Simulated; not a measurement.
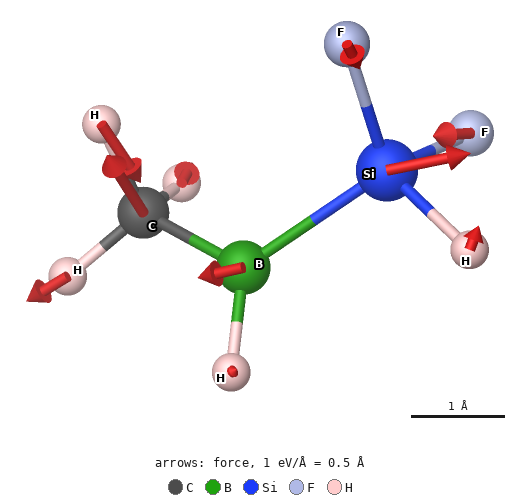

Starting geometry of CH$_{5}$BF$_{2}$Si (coarse preliminary run) with the computed forces as red arrows. The picture is a ball-and-stick view, seen at a tilt.

The start comes from a force field.

These are results of an electronic-structure code, RKS PBE-D4/def2-SVP, not measurements.

The input:
```yaml
crystal:
  periodic: [false, false, false]
  atoms:
    - {symbol: C, position_ang: [-1.313300, -0.641400, 0.413500]}
    - {symbol: B, position_ang: [0.127700, -0.169500, 0.720700]}
    - {symbol: Si, position_ang: [1.205100, 0.621700, -0.679000]}
    - {symbol: F, position_ang: [1.467400, -0.457800, -1.946900]}
    - {symbol: F, position_ang: [0.518400, 2.032300, -1.237700]}
    - {symbol: H, position_ang: [-1.941500, 0.306300, 0.070900]}
    - {symbol: H, position_ang: [-1.337500, -1.357500, -0.399700]}
    - {symbol: H, position_ang: [-1.791100, -1.005800, 1.306200]}
    - {symbol: H, position_ang: [0.578700, -0.307200, 1.847400]}
    - {symbol: H, position_ang: [2.569200, 0.927800, -0.092500]}
basis:
  gaussian: {orbitals: def2-SVP}
hamiltonian: {xc: pbe, dispersion: d4}
relax: {f_tol: 0.03, max_steps: 200}
```

Command:
```bash
dft run in.yaml --threads 4 --pin off --events-out ev --progress --plain --max-ram 10444MiB
```

**What follows when this structure is relaxed?**

It isn't relaxed: the largest force vector, on C1, is 2.41 eV/Å. The final displacements have little in common with the starting forces (cosine between the two patterns 0.14). The largest move after the best rigid fit is that of H9, 0.84 Å. Largest moves by element: H 0.84 Å, F 0.50 Å, B 0.23 Å, C 0.16 Å, Si 0.11 Å. Some distances before and after: B2–Si3 1.935 → 2.023 Å, C1–H6 1.187 → 1.125 Å, Si3–F4 1.686 → 1.642 Å, C1–H7 1.084 → 1.107 Å. Bond angles that change, for instance: B2–Si3–H10 107.7° → 118.4°, B2–C1–H6 107.9° → 100.3°, B2–C1–H8 110.6° → 116.0°. Among other motions, groups turn about B2–Si3 by about 40°, C1–B2 by about 30°. Over 17 accepted moves (18 points after the start) the energy falls by 8.78 kcal/mol. Largest force component: 2.3 eV/Å at the start, 0.017 eV/Å at the end. The line search rejected the trial step at point 4 of the run, counted from 0. The forces were under the threshold at step 5 (counted from 0), but the run went on from there.

The run behind this (10 atoms in its input) took 20 s on 4 threads of Arm Neoverse V1. The host was shared, and the program was a development build.
